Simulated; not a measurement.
# Geometry relaxation, with input and output: MgSiH₅ClO (part 1 of 2)

System: MgSiH₅ClO.
Method: RKS r2SCAN/def2-SVP.

The input holds or restrains some coordinates. It belongs to a series of runs on one base structure; here: pulled along the bonds that form and break, towards end B. Figures and captions count atoms from 1; the log counts them from 0 in places.

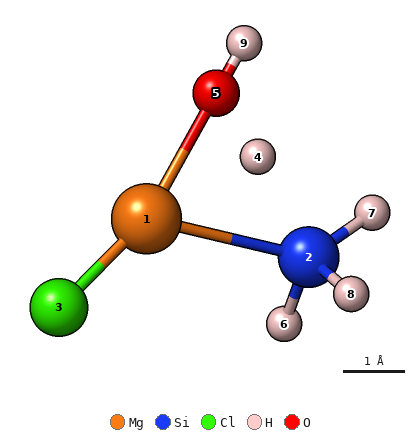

**Figure 1.** The starting structure (ball-and-stick view, seen at an oblique angle; atoms are numbered from 1 in the order of the input). Sticks mark near contacts. Bond lengths as drawn: Cl–Mg 2.15 Å, H–O 0.96 Å, H–Si 1.47 to 1.48 Å, Mg–O 2.42 Å and Mg–Si 2.95 Å.

### Results in brief

- outcome: converged under the restraints of the input
- total energy: −27962.3346 eV
- mean-field energy: −27962.3346 eV
- largest force (length of the vector) at the end, held atoms and coordinates included: 2.427 eV/Å
- hardware: 2 threads of Intel Xeon (Sapphire Rapids), 16 GiB of memory available, shared host
- wall time: 43 s (CPU time 82 s)
- peak memory: 0.19 GiB

### Input
```yaml
crystal:
  periodic: [false, false, false]
  atoms:
    - { symbol: Mg, position_ang: [-0.6119, -1.5165, -0.7991] }
    - { symbol: Si, position_ang: [0.3077, 0.4781, 1.1637] }
    - { symbol: Cl, position_ang: [-1.2822, -3.4997, -0.3155] }
    - { symbol: H, position_ang: [0.1349, 0.5848, -0.7006] }
    - { symbol: O, position_ang: [-0.0177, 0.5159, -1.9625] }
    - { symbol: H, position_ang: [1.1569, -0.4121, 1.9773] }
    - { symbol: H, position_ang: [1.0418, 1.7563, 1.1164] }
    - { symbol: H, position_ang: [-0.9108, 0.7655, 1.9465] }
    - { symbol: H, position_ang: [0.1812, 1.3277, -2.4263] }
basis:
  gaussian: { orbitals: def2-SVP }
hamiltonian:
  xc: r2scan
relax:
  f_tol: 0.15
  max_steps: 25
  restrain:
    - { distance: [0, 4], at: 2.07, k: 30.0 }
    - { distance: [3, 1], at: 1.42, k: 30.0 }
    - { distance: [0, 1], at: 3.82, k: 30.0 }
    - { distance: [3, 4], at: 2.27, k: 30.0 }
```

Command:
```bash
dft run input.yaml --threads 2 --pin off --max-ram 3072MiB --backend cpu --events-out ev --progress --plain --runs-dir out
```

### What the program printed
```
The last accepted step is kept in [file] (removed where the run ends without a failure and the disk answers)
Engine: dft, x86_64-unknown-linux-gnu
Functional definition: r2SCAN
  parameter k0 = 0.174
  parameter k1 = 0.065
  parameter a1 = 4.9479
  exchange = r2scan_x(k0 = k0, k1 = k1, a1 = a1)
  correlation = r2scan_c
1003 factors; their error is unknown
mean field evaluation 1: about -27954.8003 eV, gradient 5.5e1 eV
mean field evaluation 2: about -27880.5479 eV, gradient 1.7e2 eV
mean field evaluation 4: about -27960.6394 eV, gradient 1.3e1 eV
mean field evaluation 8: about -27961.1042 eV, gradient 2.0e-1 eV
mean field evaluation 16: about -27961.0360 eV, gradient 1.1e-4 eV
mean field -27961.03595846 eV, -1027.5491188027 hartree, gradient 2.0e-5 eV, S^2 0.000000; 0 other end points of the search recorded, 0 dependent functions left out
the calculation of the forces begins
reference -27961.03597345 eV, -1027.5491193535 hartree; 28, 28 occupied and 65, 65 virtual orbitals, 1003 factors
relax step   1: F+E_penalty+E_count = -27961.03595846 eV  Δ(F+E_penalty+E_count) = +0.000e0 eV  max|allowed force component| = 2.788e0 eV/Å  E_restraint = 31.28542335 eV  max|allowed force component, restraints' pulls added| = 4.116e1 eV/Å  Δτ_max = 0.0000 Å  (28 SCF iters, accepted)
  distance Mg 0 - O 4 = 2.4160 Å
  distance H 3 - Si 1 = 1.8753 Å
  distance Mg 0 - Si 1 = 2.9456 Å
  distance H 3 - O 4 = 1.2730 Å
these checks for a lower state are left out or cut short: starts, cluster_reference, orbital_swaps, neighbouring_geometries, increment
1003 factors; their error is unknown
mean field -27960.60418356 eV, -1027.5332513677 hartree, gradient 7.3e-6 eV, S^2 0.000000; 0 other end points of the search recorded, 0 dependent functions left out
[... from here on the field's lines of each further geometry are left out, up to the last ...]
relax step   2: F+E_penalty+E_count = -27960.60418356 eV  Δ(F+E_penalty+E_count) = +4.318e-1 eV  max|allowed force component| = 3.357e0 eV/Å  E_restraint = 16.30779704 eV  max|allowed force component, restraints' pulls added| = 2.980e1 eV/Å  Δτ_max = 0.1948 Å  (34 SCF iters, accepted)
relax step   3: F+E_penalty+E_count = -27960.64660785 eV  Δ(F+E_penalty+E_count) = -4.242e-2 eV  max|allowed force component| = 3.453e0 eV/Å  E_restraint = 6.37510197 eV  max|allowed force component, restraints' pulls added| = 1.674e1 eV/Å  Δτ_max = 0.1949 Å  (33 SCF iters, accepted)
relax step   4: F+E_penalty+E_count = -27961.22081344 eV  Δ(F+E_penalty+E_count) = -5.742e-1 eV  max|allowed force component| = 2.923e0 eV/Å  E_restraint = 0.91662688 eV  max|allowed force component, restraints' pulls added| = 6.267e0 eV/Å  Δτ_max = 0.1965 Å  (31 SCF iters, accepted)
relax step   5: F+E_penalty+E_count = -27962.11652317 eV  Δ(F+E_penalty+E_count) = -8.957e-1 eV  max|allowed force component| = 2.417e0 eV/Å  E_restraint = 0.15782074 eV  max|allowed force component, restraints' pulls added| = 1.069e0 eV/Å  Δτ_max = 0.1947 Å  (30 SCF iters, accepted)
relax step   6: F+E_penalty+E_count = -27962.28389204 eV  Δ(F+E_penalty+E_count) = -1.674e-1 eV  max|allowed force component| = 2.797e0 eV/Å  E_restraint = 0.19621422 eV  max|allowed force component, restraints' pulls added| = 4.701e-1 eV/Å  Δτ_max = 0.1349 Å  (29 SCF iters, accepted)
relax step   7: F+E_penalty+E_count = -27962.29024998 eV  Δ(F+E_penalty+E_count) = -6.358e-3 eV  max|allowed force component| = 2.538e0 eV/Å  E_restraint = 0.16104180 eV  max|allowed force component, restraints' pulls added| = 1.645e-1 eV/Å  Δτ_max = 0.1443 Å  (27 SCF iters, accepted)
relax step   8: F+E_penalty+E_count = -27962.30201591 eV  Δ(F+E_penalty+E_count) = -1.177e-2 eV  max|allowed force component| = 2.228e0 eV/Å  E_restraint = 0.14200435 eV  max|allowed force component, restraints' pulls added| = 1.801e-1 eV/Å  Δτ_max = 0.1313 Å  (27 SCF iters, accepted)
relax step   9: F+E_penalty+E_count = -27962.20322656 eV  Δ(F+E_penalty+E_count) = +9.879e-2 eV  max|allowed force component| = 2.379e0 eV/Å  E_restraint = 0.10329974 eV  max|allowed force component, restraints' pulls added| = 2.379e0 eV/Å  Δτ_max = 0.1941 Å  (33 SCF iters, rejected (line search))
relax step  10: F+E_penalty+E_count = -27962.30774387 eV  Δ(F+E_penalty+E_count) = -5.728e-3 eV  max|allowed force component| = 2.077e0 eV/Å  E_restraint = 0.12353232 eV  max|allowed force component, restraints' pulls added| = 2.771e-1 eV/Å  Δτ_max = 0.0971 Å  (27 SCF iters, accepted)
relax step  11: F+E_penalty+E_count = -27962.31314622 eV  Δ(F+E_penalty+E_count) = -5.402e-3 eV  max|allowed force component| = 1.992e0 eV/Å  E_restraint = 0.11839177 eV  max|allowed force component, restraints' pulls added| = 1.601e-1 eV/Å  Δτ_max = 0.1000 Å  (27 SCF iters, accepted)
relax step  12: F+E_penalty+E_count = -27962.31544113 eV  Δ(F+E_penalty+E_count) = -2.295e-3 eV  max|allowed force component| = 1.942e0 eV/Å  E_restraint = 0.11522569 eV  max|allowed force component, restraints' pulls added| = 9.737e-2 eV/Å  Δτ_max = 0.1499 Å  (27 SCF iters, accepted)
relax step  13: F+E_penalty+E_count = -27962.27926493 eV  Δ(F+E_penalty+E_count) = +3.618e-2 eV  max|allowed force component| = 2.002e0 eV/Å  E_restraint = 0.11289343 eV  max|allowed force component, restraints' pulls added| = 1.514e0 eV/Å  Δτ_max = 0.1951 Å  (27 SCF iters, rejected (line search))
relax step  14: F+E_penalty+E_count = -27962.31548028 eV  Δ(F+E_penalty+E_count) = -3.915e-5 eV  max|allowed force component| = 1.954e0 eV/Å  E_restraint = 0.11436579 eV  max|allowed force component, restraints' pulls added| = 4.514e-2 eV/Å  Δτ_max = 0.0396 Å  (27 SCF iters, accepted)
relax step  15: F+E_penalty+E_count = -27962.31529037 eV  Δ(F+E_penalty+E_count) = +1.899e-4 eV  max|allowed force component| = 1.959e0 eV/Å  E_restraint = 0.11321238 eV  max|allowed force component, restraints' pulls added| = 2.970e-1 eV/Å  Δτ_max = 0.0975 Å  (30 SCF iters, accepted)
relax step  16: F+E_penalty+E_count = -27962.31821777 eV  Δ(F+E_penalty+E_count) = -2.927e-3 eV  max|allowed force component| = 1.937e0 eV/Å  E_restraint = 0.11293230 eV  max|allowed force component, restraints' pulls added| = 8.441e-2 eV/Å  Δτ_max = 0.0825 Å  (30 SCF iters, accepted)
relax step  17: F+E_penalty+E_count = -27962.30318766 eV  Δ(F+E_penalty+E_count) = +1.503e-2 eV  max|allowed force component| = 1.950e0 eV/Å  E_restraint = 0.11134969 eV  max|allowed force component, restraints' pulls added| = 1.072e0 eV/Å  Δτ_max = 0.1978 Å  (27 SCF iters, rejected (line search))
relax step  18: F+E_penalty+E_count = -27962.31998298 eV  Δ(F+E_penalty+E_count) = -1.765e-3 eV  max|allowed force component| = 1.959e0 eV/Å  E_restraint = 0.11142050 eV  max|allowed force component, restraints' pulls added| = 2.314e-1 eV/Å  Δτ_max = 0.0969 Å  (30 SCF iters, accepted)
relax step  19: F+E_penalty+E_count = -27962.32338308 eV  Δ(F+E_penalty+E_count) = -3.400e-3 eV  max|allowed force component| = 1.980e0 eV/Å  E_restraint = 0.11060029 eV  max|allowed force component, restraints' pulls added| = 3.790e-1 eV/Å  Δτ_max = 0.0994 Å  (30 SCF iters, accepted)
the calculation of the forces begins
reference -27962.33459377 eV, -1027.5968427700 hartree; 28, 28 occupied and 65, 65 virtual orbitals, 1003 factors
relax step  20: F+E_penalty+E_count = -27962.33457834 eV  Δ(F+E_penalty+E_count) = -1.120e-2 eV  max|allowed force component| = 2.060e0 eV/Å  E_restraint = 0.11289442 eV  max|allowed force component, restraints' pulls added| = 1.264e-1 eV/Å  Δτ_max = 0.0663 Å  (30 SCF iters, accepted)
  distance Mg 0 - O 4 = 1.9914 Å
  distance H 3 - Si 1 = 1.4553 Å
  distance Mg 0 - Si 1 = 3.8169 Å
  distance H 3 - O 4 = 2.2796 Å
1003 factors; their error is unknown
mean field evaluation 160: about -27960.8250 eV, gradient 2.2e1 eV
```

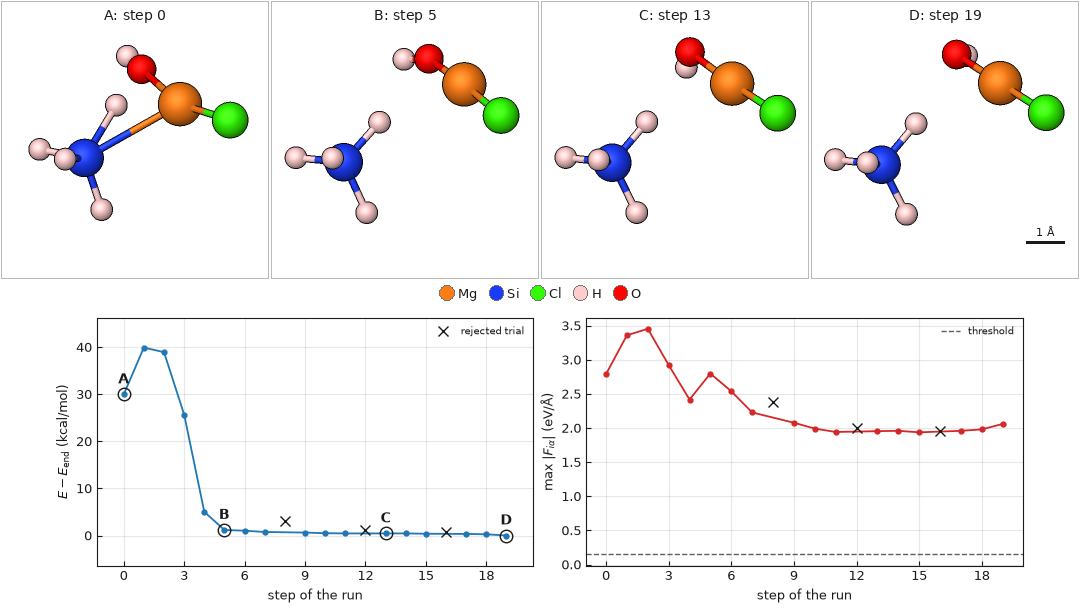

**Figure 2.** Frames of the restrained relaxation (ball-and-stick view, seen at a tilt) above the curves, on which the letters mark them (the first geometry is step 0 here and step 1 in the log).

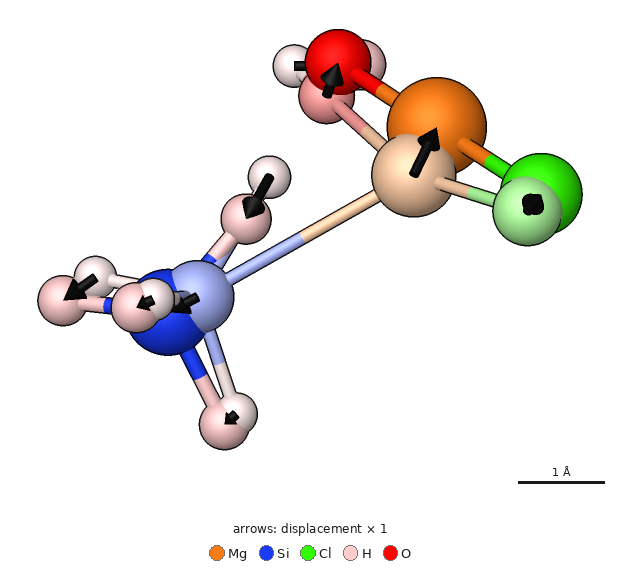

**Figure 3.** Start (faint) and end (solid) with the displacements as black arrows, at true length (ball-and-stick view, seen at a tilt). The two geometries are laid on each other by the best rigid fit. The largest move after the best rigid fit is that of H9, 0.78 Å. Largest moves by element: H 0.78 Å, Mg 0.70 Å, O 0.46 Å, Cl 0.40 Å, Si 0.40 Å. Among the contacts that change: Mg1–Si2 2.946 → 3.817 Å, Mg1–O5 2.416 → 1.991 Å, Si2–H4 1.875 → 1.455 Å, Mg1–Cl3 2.149 → 2.199 Å. New bonds form: Si2–H4 (1.88 → 1.46 Å). Among the angles that change: Mg1–O5–H9 177.8° → 121.8°, H4–Si2–H7 88.0° → 108.7°, H4–Si2–H6 129.5° → 110.1°. After 19 geometry steps the energy has fallen by 29.9 kcal/mol. The largest force component goes from 2.8 to 2.1 eV/Å. The line search rejected the trial steps at points 8, 12, 16 (counted from 0) and went back. (Atoms are counted from 1 in the order of the input.)

```
mean field -27962.33457834 eV, -1027.5968422030 hartree, gradient 6.2e-6 eV, S^2 0.000000; 1 other end points of the search recorded, 0 dependent functions left out
the calculation of the forces begins
reference -27962.33459377 eV, -1027.5968427700 hartree; 28, 28 occupied and 65, 65 virtual orbitals, 1003 factors
Total energy: -27962.33459377 eV, -1027.5968427700 hartree
Atom 0 at    -0.642317    -1.480182    -1.478725 Å, force     0.967065     2.059761    -0.843321 eV/Å
Atom 1 at     0.463913     0.760413     1.406506 Å, force     0.129613     0.223185     0.933856 eV/Å
Atom 2 at    -1.414011    -3.353351    -0.623782 Å, force    -0.012799    -0.037890     0.009448 eV/Å
Atom 3 at     0.251678     0.363348     0.022624 Å, force    -0.136527    -0.259049    -0.686910 eV/Å
Atom 4 at     0.140428     0.181954    -2.246986 Å, force    -1.044732    -1.864948     0.593245 eV/Å
Atom 5 at     1.282461    -0.267707     2.114605 Å, force     0.001848     0.002920     0.008142 eV/Å
Atom 6 at     1.172628     2.072026     1.424966 Å, force    -0.001623    -0.009570    -0.010149 eV/Å
Atom 7 at    -0.853349     0.893910     2.098245 Å, force     0.006495    -0.004513    -0.002816 eV/Å
Atom 8 at    -0.401531     0.829591    -2.717554 Å, force     0.090661    -0.109897    -0.001494 eV/Å
Dipole moment:    -0.127645     0.293790    -0.148494 e Å
```

### Trajectory as extended XYZ (Å, eV, eV/Å), 20 frames, from step=1 to step=20
```
9
Properties=species:S:1:pos:R:3:forces:R:3 step=1 energy=-27961.03596
Mg   -0.6119   -1.5165   -0.7991    0.9201   2.6837  -0.3971
Si    0.3077    0.4781    1.1637   -0.3327  -0.5014  -0.3576
Cl   -1.2822   -3.4997   -0.3155   -0.2807  -0.7638  -0.0064
H     0.1349    0.5848   -0.7006   -0.1737  -0.1138  -2.0758
O    -0.0177    0.5159   -1.9625   -0.3496  -1.8764   2.7881
H     1.1569   -0.4121    1.9773    0.2614  -0.3374   0.2623
H     1.0418    1.7563    1.1164    0.2486   0.4217  -0.1563
H    -0.9108    0.7655    1.9465   -0.3715   0.0403   0.2622
H     0.1812    1.3277   -2.4263    0.0781   0.4472  -0.3193
9
Properties=species:S:1:pos:R:3:forces:R:3 step=2 energy=-27960.60418
Mg   -0.6401   -1.5487   -0.9551    1.0752   3.3574  -1.0099
Si    0.3452    0.5758    1.2018   -0.9700  -1.8645  -0.5032
Cl   -1.2850   -3.5067   -0.3177   -0.1882  -0.5395   0.0719
H     0.1555    0.5824   -0.5069   -0.2420  -0.8274  -0.4227
O    -0.0504    0.4461   -2.0379   -0.2433  -1.1230   1.6184
H     1.1580   -0.4114    1.9781    0.0876  -0.0862  -0.1028
H     1.0532    1.7768    1.1155    1.1150   1.9167   0.1330
H    -0.9142    0.7679    1.9498   -0.3069   0.1234   0.1767
H     0.1778    1.3178   -2.4277   -0.3275  -0.9569   0.0385
```
